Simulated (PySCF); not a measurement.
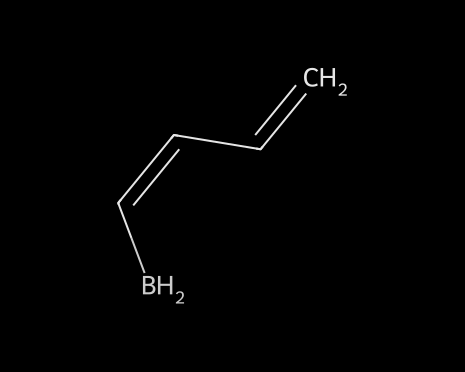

The picture comes from a calculation with PySCF.

A structural formula.

**Transcribe the drawing into SMILES.**

B/C=C\C=C

**What is the molecular formula?**

C4H7B.

Timing: the PBE0-D3(BJ)/def2-SVP geometry optimisation behind this (12 atoms in its input) needed 33 s (wall time) on one thread of Arm Neoverse V1, with a peak memory of 0.43 GiB. The host was shared with other jobs.
